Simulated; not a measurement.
A series of calculations on Si₂PH₇O

**1. Relaxation**

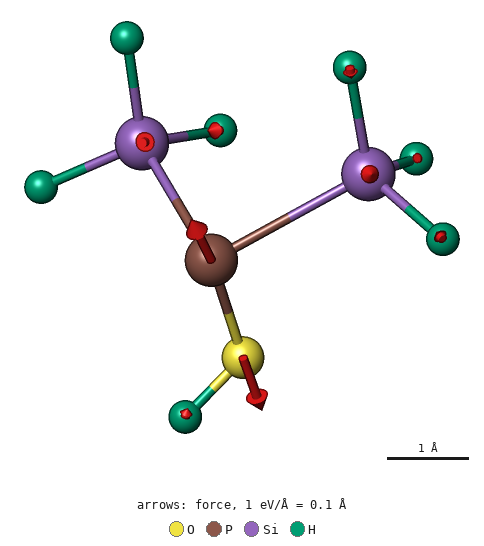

Starting geometry of Si2PH7O with the computed forces as red arrows. Style: ball-and-stick. Shown at a tilt.

The run was meant to prepare an end point of a later path (torsion) calculation, from a guessed geometry; whether the relaxed structure still is that end point isn't judged here.

These are results of an electronic-structure code, RKS r2SCANh/STO-3G, not measurements.

Input file:
```yaml
crystal:
  periodic: [false, false, false]
  atoms:
    - { symbol: O, position_ang: [-0.3391, 1.953, -0.1717] }
    - { symbol: P, position_ang: [0.7455, 0.8373, -0.269] }
    - { symbol: Si, position_ang: [0.4113, -0.2303, 1.653] }
    - { symbol: Si, position_ang: [-0.2154, -0.728, -1.4628] }
    - { symbol: H, position_ang: [-0.2493, 2.6859, -0.8849] }
    - { symbol: H, position_ang: [0.9249, 0.6473, 2.7741] }
    - { symbol: H, position_ang: [1.2712, -1.4801, 1.6544] }
    - { symbol: H, position_ang: [-0.9509, -0.5404, 1.869] }
    - { symbol: H, position_ang: [-1.6354, -1.0049, -0.8698] }
    - { symbol: H, position_ang: [-0.4249, -0.2266, -2.8237] }
    - { symbol: H, position_ang: [0.5277, -1.9703, -1.448] }
basis:
  gaussian: { orbitals: STO-3G }
hamiltonian:
  xc: r2scanh
relax:
  f_tol: 0.015
  max_steps: 40
```

Run as
```bash
dft run input.yaml --threads 1 --pin off --max-ram 2048MiB --backend cpu --events-out ev --progress --plain --runs-dir out
```

Is this structure relaxed? If not, where do the atoms go?

It isn't relaxed: the largest force vector, on O1, is 8.87 eV/Å. The final displacements follow the starting forces only in part (cosine between the two patterns 0.37). Over 8 accepted moves (10 points after the start) the energy falls by 119.7 kJ/mol. Largest force component: 6.9 eV/Å at the start, 0.0061 eV/Å at the end. The line search rejected the trial steps at points 3, 9 of the run, counted from 0. H5 moves most after the best rigid fit: 0.35 Å. Largest moves by element: H 0.35 Å, O 0.23 Å, Si 0.08 Å, P 0.07 Å. Some distances before and after: O1–P2 1.559 → 1.766 Å, Si4–H9 1.564 → 1.445 Å, Si3–H7 1.517 → 1.443 Å, Si3–H6 1.514 → 1.443 Å. Among the angles between lasting bonds that change: P2–O1–H5 114.0° → 100.5°, O1–P2–Si4 103.9° → 97.5°, P2–Si4–H9 108.6° → 113.4°. Among other motions, groups turn about O1–P2 by about 30°. Cost: 49 s on 1 thread of AMD EPYC 7R43 64-Core Processor (Zen 3) (shared host), peak memory 0.16 GiB.

Limits of the set-up: STO-3G is a minimal basis, so the numbers are rough.

**2. Relaxation**

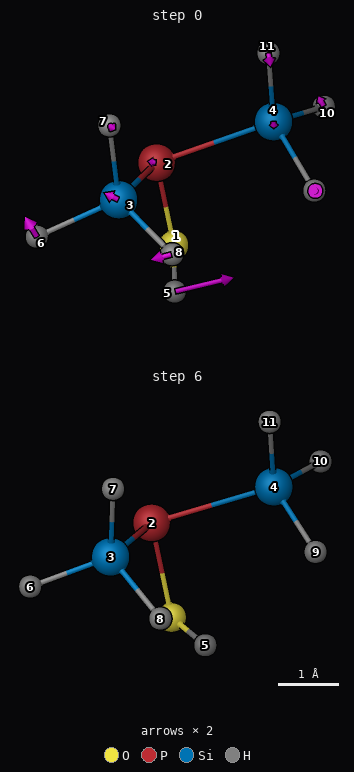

The structure of Si$_{2}$PH$_{7}$O before (top) and after (bottom) a relaxation, at one scale. The purple arrows give the displacements, magnified 2 times.

Style: ball-and-stick. Shown from a free direction.

The run was meant to prepare an end point of a later path (torsion) calculation, from a guessed geometry; whether the relaxed structure still is that end point isn't judged here.

All numbers below come from RKS r2SCANh/STO-3G. Settings: no spin polarisation; force threshold 0.015 eV/Å; at most 40 steps.

> Summarise the run.

After 6 geometry steps the energy has fallen by 1.208 eV. Largest force component: 6.1 eV/Å at the start, 0.0045 eV/Å at the end. The atom that moves furthest after the best rigid fit is H5 (0.53 Å). By element the largest moves are H 0.53 Å, O 0.19 Å, Si 0.15 Å, P 0.09 Å. Among the contacts that change: O1–P2 1.559 → 1.760 Å, Si4–H9 1.564 → 1.447 Å, Si3–H7 1.517 → 1.443 Å, Si3–H6 1.514 → 1.442 Å. Bond angles that change, for instance: P2–O1–H5 114.0° → 104.4°, H10–Si4–H11 112.1° → 108.3°, O1–P2–Si4 103.9° → 100.4°. Among other motions, groups turn about O1–P2 by about 35°.

Limits of the set-up: STO-3G is a minimal basis, so the numbers are rough.

**3. Path**

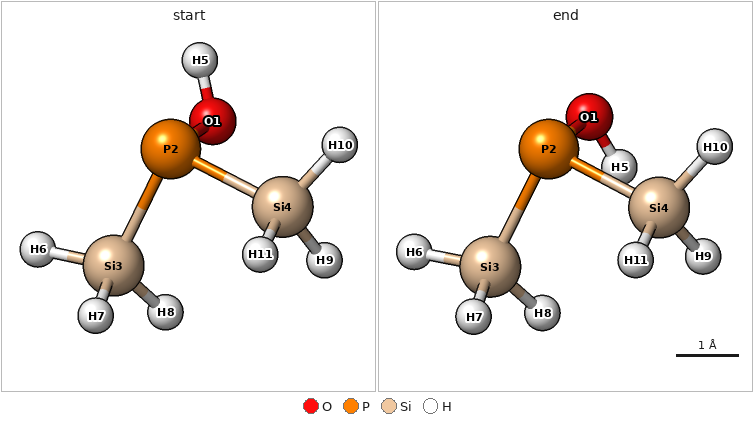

The two relaxed end points of a path for Si2PH7O. A ball-and-stick model, seen at a tilt.

Method: RKS r2SCANh/STO-3G.

Input
```yaml
crystal:
  periodic: [false, false, false]
  atoms:
    - { symbol: O, position_ang: [-0.567467, 1.937695, -0.199459] }
    - { symbol: P, position_ang: [0.780391, 0.80287, -0.322027] }
    - { symbol: Si, position_ang: [0.471824, -0.174714, 1.657639] }
    - { symbol: Si, position_ang: [-0.268946, -0.771284, -1.508992] }
    - { symbol: H, position_ang: [-0.133852, 2.78358, -0.571294] }
    - { symbol: H, position_ang: [1.007478, 0.650063, 2.713238] }
    - { symbol: H, position_ang: [1.172057, -1.43665, 1.67847] }
    - { symbol: H, position_ang: [-0.919667, -0.428412, 1.951836] }
    - { symbol: H, position_ang: [-1.59929, -1.06251, -1.026353] }
    - { symbol: H, position_ang: [-0.376864, -0.365631, -2.889431] }
    - { symbol: H, position_ang: [0.499936, -1.992105, -1.463027] }
basis:
  gaussian: { orbitals: STO-3G }
hamiltonian:
  xc: r2scanh
neb:
  order_check: false
  images: 7
  f_tol: 0.03
  max_iterations: 55
  initial_path: idpp
  final_atoms:
    - { symbol: O, position_ang: [-0.11289198, 2.1650312, -0.37651599] }
    - { symbol: P, position_ang: [0.99466356, 0.7975449, -0.38242188] }
    - { symbol: Si, position_ang: [0.5399126, -0.0960045, 1.61620836] }
    - { symbol: Si, position_ang: [-0.20717578, -0.68818587, -1.54343386] }
    - { symbol: H, position_ang: [-1.01155854, 1.76470177, -0.08920479] }
    - { symbol: H, position_ang: [1.16046302, 0.66628583, 2.67172337] }
    - { symbol: H, position_ang: [1.03343075, -1.45075781, 1.68415591] }
    - { symbol: H, position_ang: [-0.88374093, -0.12270884, 1.87296315] }
    - { symbol: H, position_ang: [-1.59500052, -0.68187051, -1.13437298] }
    - { symbol: H, position_ang: [-0.16560994, -0.39133132, -2.95424998] }
    - { symbol: H, position_ang: [0.31310778, -2.01980283, -1.34425131] }
```

Command:
```bash
dft run input.yaml --threads 1 --pin off --max-ram 2048MiB --backend cpu --events-out ev --progress --plain --runs-dir out
```

Question: What barrier does the band find between them, and by what path?

Answer: The highest point, image 5, lies 0.239 eV above the start and 0.075 eV above the end; the end is at +0.165 eV relative to the start. The motion is a rotation about the O1–P2 bond by about 175°. No bond forms or breaks between the ends. Among the angles between lasting bonds that change up to the highest image: O1–P2–Si4 97.5° → 101.4°, P2–O1–H5 100.5° → 103.8°. The band is converged. At the top, the vibrational analysis gives one imaginary mode (359i cm⁻¹), as a transition state must have.

Energies of the converged images:

| image | path (Å) | E (eV) |
| --- | --- | --- |
| 0 | 0.00 | 0.000 |
| 1 | 0.34 | 0.005 |
| 2 | 0.68 | 0.030 |
| 3 | 1.02 | 0.093 |
| 4 | 1.36 | 0.189 |
| 5 | 1.69 | 0.239 |
| 6 | 1.97 | 0.214 |
| 7 | 2.25 | 0.177 |
| 8 | 2.53 | 0.165 |

The geometry at the top of the path:

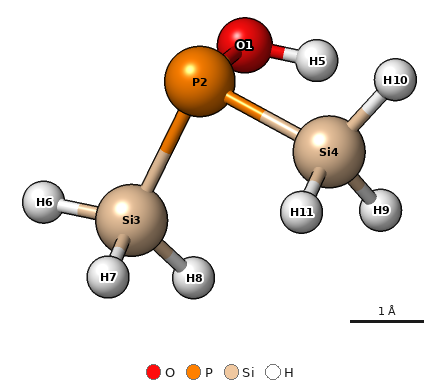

Limits of the set-up: STO-3G is a minimal basis, so the numbers are rough.

The run took 3.8 min on 1 thread of AMD EPYC 7R43 64-Core Processor (Zen 3), with other jobs on the host, peak memory 0.15 GiB.
